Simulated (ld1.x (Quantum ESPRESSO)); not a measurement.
**Run report: Tm, pseudopotential generation**

- system: thulium (Tm, Z = 69), core [Xe] 4f12, reference valence 5d1 6s2 6p0, valence charge 3.
- method: PAW potential, PBE, scalar-relativistic, made with ld1.x (Quantum ESPRESSO) 7.5

## Input file
```
 &input
   title='Tm', zed=69., rel=1, dft='PBE', iswitch=3,
   config='[Xe] 4f12 5d1 6s2 6p0',
   nld=3, rlderiv=4.20, eminld=-2.0, emaxld=5.0, deld=0.02
 /
 &inputp
   pseudotype=3, lpaw=.true., tm=.true., lloc=-1, rcloc=2.40,
   nlcc=.true., rcore=3.00,
   which_augfun='BESSEL', rmatch_augfun=2.60,
   file_pseudopw='Tm.UPF', file_wfcaegen='ae.wfc', file_wfcncgen='nc.wfc', file_beta='beta', file_chi='chi', file_wfcusgen='us.wfc'
 /
6
6S  1  0   2.00   0.00  2.95  3.85  0.0
6S  1  0   0.00   0.35  2.95  3.85  0.0
6P  2  1   0.00   0.00  2.45  3.35  0.0
6P  2  1   0.00   0.35  2.45  3.35  0.0
5D  3  2   1.00   0.00  2.30  3.10  0.0
5D  3  2   0.00   4.20  2.30  3.10  0.0
 &test
   configts(1)='5d1 6s2 6p0'
 /
```

Command:
```bash
ld1.x < Tm.in > Tm.out
```

## Output
```
     Program LD1 v.7.5
     --------------------------- All-electron run ----------------------------

     Tm
     scalar relativistic calculation

     atomic number is 69.00
     dft =PBE   lsd =0 sic =0 latt =0  beta=0.20 tr2=1.0E-14
     Exchange-correlation= PBE
                           (   1   4   3   4   0   0   0)
     mesh =1269 r(mesh) = 101.07810 a.u. xmin = -7.00 dx = 0.01250
     1 Ry =  13.60569312 eV, c = 137.03599908

     n l     nl                  e(Ry)          e(Ha)          e(eV)
     1 0     1S 1( 2.00)     -4358.3698     -2179.1849    -59298.6417
     2 0     2S 1( 2.00)      -735.7660      -367.8830    -10010.6061
     2 1     2P 1( 6.00)      -649.6279      -324.8139     -8838.6378
     3 0     3S 1( 2.00)      -165.8262       -82.9131     -2256.1799
     3 1     3P 1( 6.00)      -139.7481       -69.8741     -1901.3703
     4 0     4S 1( 2.00)       -33.1176       -16.5588      -450.5878
     4 1     4P 1( 6.00)       -24.5410       -12.2705      -333.8978
     3 2     3D 1(10.00)      -107.5734       -53.7867     -1463.6101
     5 0     5S 1( 2.00)        -4.2380        -2.1190       -57.6612
     5 1     5P 1( 6.00)        -2.2334        -1.1167       -30.3868
     4 2     4D 1(10.00)       -13.1553        -6.5776      -178.9867
     4 3     4F 1(12.00)        -0.7031        -0.3515        -9.5660
     5 2     5D 1( 1.00)        -0.1450        -0.0725        -1.9725
     6 0     6S 1( 2.00)        -0.3301        -0.1651        -4.4918
     6 1     6P 1( 0.00)        -0.0982        -0.0491        -1.3363

     final scf error:  7.2E-15 reached in  29 iterations

     Etot =  -27134.584776 Ry,  -13567.292388 Ha, -369184.833484 eV

     Ekin =   29498.032809 Ry,   14749.016404 Ha,  401341.182130 eV
     Encl =  -66664.923321 Ry,  -33332.461660 Ha, -907022.488769 eV
     Eh   =   10601.799770 Ry,    5300.899885 Ha,  144244.834216 eV
     Exc  =    -569.494034 Ry,    -284.747017 Ha,   -7748.361060 eV

     normalization and overlap integrals

     s(1S/1S) =  1.000000  <r> =   0.0200  <r2> =    0.0005  r(max) =   0.0126
     s(2S/2S) =  1.000000  <r> =   0.0849  <r2> =    0.0085  r(max) =   0.0718
     s(2P/2P) =  1.000000  <r> =   0.0754  <r2> =    0.0069  r(max) =   0.0588
     s(3S/3S) =  1.000000  <r> =   0.2210  <r2> =    0.0558  r(max) =   0.2026
     s(3P/3P) =  1.000000  <r> =   0.2203  <r2> =    0.0563  r(max) =   0.2001
     s(4S/4S) =  1.000000  <r> =   0.4974  <r2> =    0.2793  r(max) =   0.4623
     s(4P/4P) =  1.000000  <r> =   0.5277  <r2> =    0.3169  r(max) =   0.4860
     s(3D/3D) =  1.000000  <r> =   0.1999  <r2> =    0.0469  r(max) =   0.1638
     s(5S/5S) =  1.000000  <r> =   1.2134  <r2> =    1.6581  r(max) =   1.0815
     s(5P/5P) =  1.000000  <r> =   1.4377  <r2> =    2.3551  r(max) =   1.2410
     s(4D/4D) =  1.000000  <r> =   0.5699  <r2> =    0.3770  r(max) =   0.4983
     s(4F/4F) =  1.000000  <r> =   0.7581  <r2> =    0.7640  r(max) =   0.4921
     s(5D/5D) =  1.000000  <r> =   2.8883  <r2> =   10.6263  r(max) =   1.8746
     s(6S/6S) =  1.000000  <r> =   3.7391  <r2> =   15.9473  r(max) =   3.1689
     s(6P/6P) =  1.000000  <r> =   5.4597  <r2> =   34.6531  r(max) =   4.3859

     ------------------------ End of All-electron run ------------------------

     --------------------- Generating PAW atomic setup --------------------

      Generating local potential from pseudized AE potential:
      Matching radius rcloc =   2.4000

      Local pseudo, rcloc= 2.377 Estimated cut-off energy=     4.41 Ry

      Computing core charge for nlcc:

       r > 3.01 : true rho core
       r < 3.01 : rho core = a sin(br)/r    a=   0.22  b=   0.93

      Integrated core pseudo-charge :   0.85
      Wfc-us  6S rcutus= 3.822  Estimated cut-off energy=     3.25 Ry
      Wfc-us  6S rcutus= 3.822  Estimated cut-off energy=     5.23 Ry
      Wfc-us  6P rcutus= 3.373  Estimated cut-off energy=     6.21 Ry
      Wfc-us  6P rcutus= 3.373  Estimated cut-off energy=     6.75 Ry
      Wfc-us  5D rcutus= 3.130  Estimated cut-off energy=    11.69 Ry
      Wfc-us  5D rcutus= 3.130  Estimated cut-off energy=    15.45 Ry

     Required augmentation: BESSEL   radius:    2.600000
     Suggested rho cutoff for augmentation:  14.39 Ry

 %%%%%%%%%%%%%%%%%%%%%%%%%%%%%%%%%%%%%%%%%%%%%%%%%%%%%%%%%%%%%%%%%%%%%%%%%%%%%%
     Error in routine new_paw_hamiltonian (1):
     negative rho
 %%%%%%%%%%%%%%%%%%%%%%%%%%%%%%%%%%%%%%%%%%%%%%%%%%%%%%%%%%%%%%%%%%%%%%%%%%%%%%

     stopping ...
```

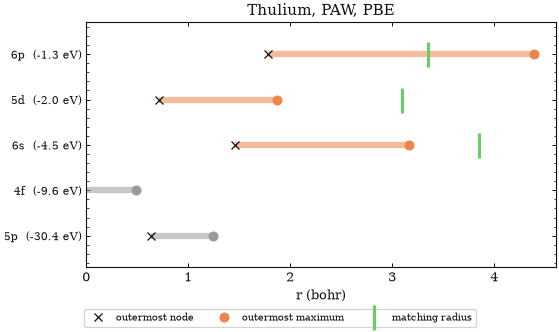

**Figure 1.** Outer shells of the all-electron reference atom: each bar runs from the outermost node (or the nucleus) to the outermost maximum of u(r); the tick is the radius chosen for the pseudo-wave. Shells without a tick have no pseudo-wave of their own. Levels, nodes and maxima are from ld1.x, scalar-relativistic.

- Radii against the shells: 6s: 3.85 bohr, outside the maximum; 5d: 3.10 bohr, outside the maximum; 6p: 3.35 bohr, between node and maximum.

## What the run reported

- outcome: ended with an error
- hardware: 1 CPU thread, shared host

## Diagnosis

The generator stopped with the message “new_paw_hamiltonian: negative rho”. In words: the spherical valence density built from the smooth waves and the augmentation charge turned negative at some radius. The open f shell is frozen into the core, so the potential fits one valence alone and carries no f magnetism.

Timing: the calculation behind this lasted 0.16 s of wall time on one thread (processor not recorded).
